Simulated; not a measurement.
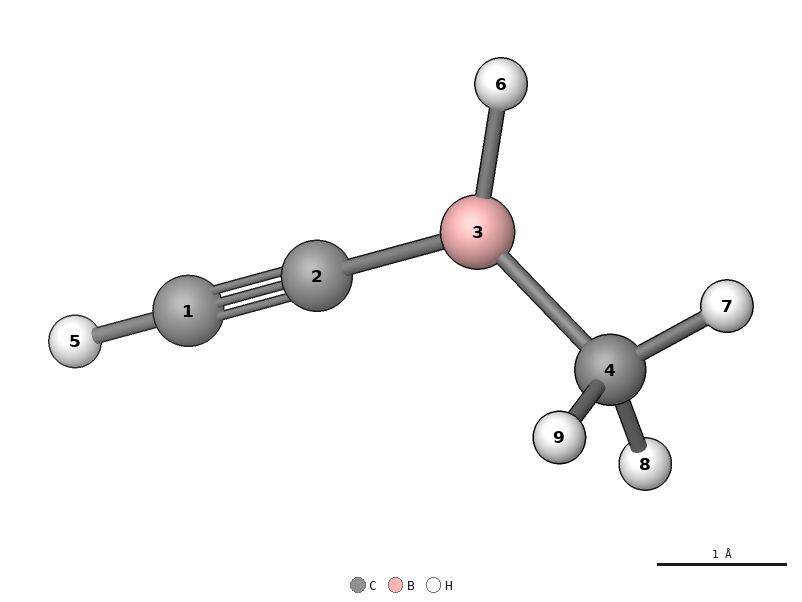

The picture comes from a calculation with the program.

Numbered structure. Geometry: moved along internal coordinates away from the minimum.

Which atoms are bonded, and how long are the bonds?

```json
{"bond": "C1–C2", "length (Å)": "1.209", "order": "triple"}
{"bond": "C1–H5", "length (Å)": "1.066", "order": "single"}
{"bond": "C2–B3", "length (Å)": "1.512", "order": "single"}
{"bond": "B3–C4", "length (Å)": "1.556", "order": "single"}
{"bond": "B3–H6", "length (Å)": "1.199", "order": "single"}
{"bond": "C4–H7", "length (Å)": "1.097", "order": "single"}
{"bond": "C4–H8", "length (Å)": "1.090", "order": "single"}
{"bond": "C4–H9", "length (Å)": "1.098", "order": "single"}
```

The run behind this (9 atoms in its input) took 1.1 s (wall time) on 4 threads (processor not recorded). The program was a development build.
